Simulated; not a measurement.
C₂H₅NSi

| atom | x (Å) | y (Å) | z (Å) |
| --- | --- | --- | --- |
| C | -0.3476 | 1.4284 | -1.0725 |
| Si | -1.2741 | -0.0313 | -0.3086 |
| C | -0.1933 | -0.8327 | 0.8688 |
| N | 0.4645 | -1.6904 | 1.4010 |
| H | -0.8983 | 1.7853 | -1.9455 |
| H | -0.2254 | 2.2598 | -0.3775 |
| H | 0.6370 | 1.1039 | -1.4151 |
| H | -2.3983 | 0.4162 | 0.5651 |
| H | 0.9761 | -1.5169 | 2.2637 |

Geometry: PBE0-D4/def2-TZVP.

All numbers below come from RKS PBE0-D4/def2-TZVPP.

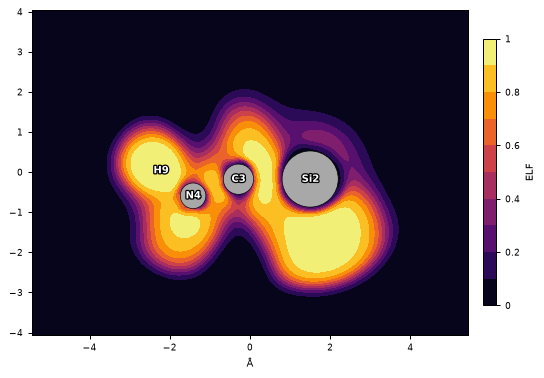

Figure 1. ELF on the plane of atoms C3, N4 and H9. Grey discs cover the atomic cores.

Q: Read the bonding off the picture.

A: The section cuts through Si, C, N and H sites.
C–N (1.20 Å): the ELF peaks at about 0.90 between the atoms; a multiple bond.
C–Si (1.79 Å): the ELF peaks at about 0.95 between the atoms (a covalent bond).
N–H (1.02 Å): the ELF climbs to about 1 towards the hydrogen, as it does in any bond to H; a covalent bond by its length.
The ELF also peaks beside Si2 and N4, away from the bonds: lone-pair regions.

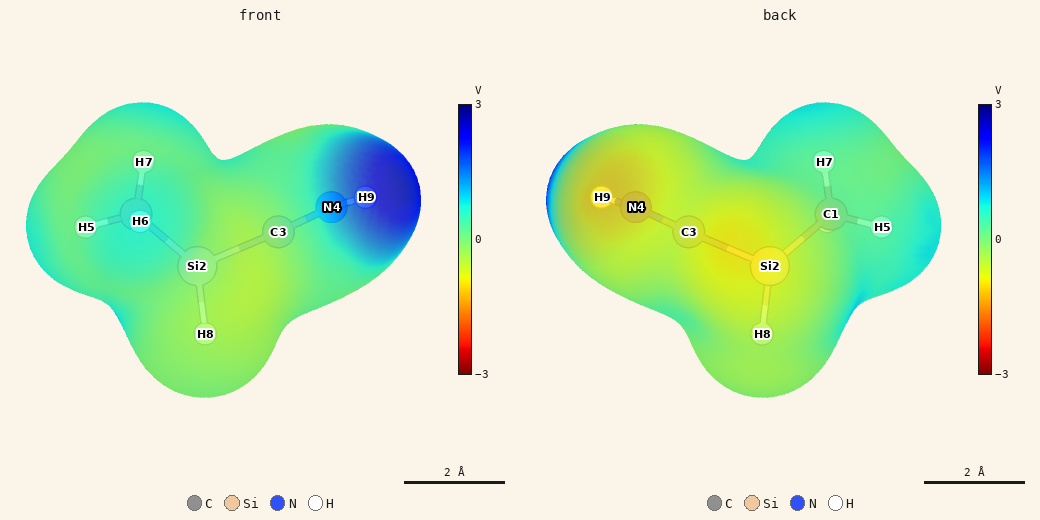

Figure 2. The electrostatic potential painted on the density surface at 0.002 e/bohr³, seen from the front and from behind; red is negative and blue positive.

Q: Describe the electrostatic potential map.

A: The most negative region (about −1.0 V) lies over N4, the most positive (about +2.5 V) over H9. N4 is a likely acceptor of a hydrogen bond.

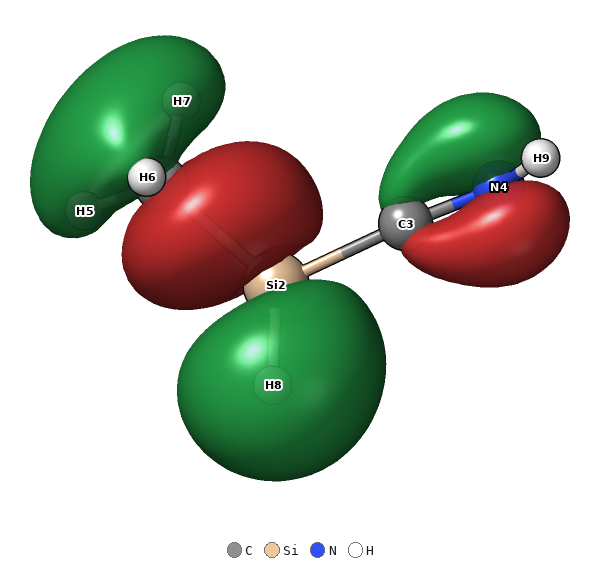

Figure 3. The HOMO−1 at ±0.08 Å⁻³ᐟ² (green and red are the two phases), seen across its widest extent.

Q: Describe this orbital and give its energy.

A: Its weight (Hirshfeld) is mainly on C1 (about 30 %), Si2 (about 30 %), H8 (about 20 %) and N4 (about 5 %). Its energy is −9.07 eV.

The PBE0-D4/def2-TZVPP run behind this (9 atoms in its input) took 3.4 s on 2 threads of Intel Xeon Platinum 8488C. Launch command: `dft run in.yaml --threads 2 --pin off --events-out ev --progress --plain --max-ram 4352MiB`. The host was shared, so the time is rough. The program was a development build.
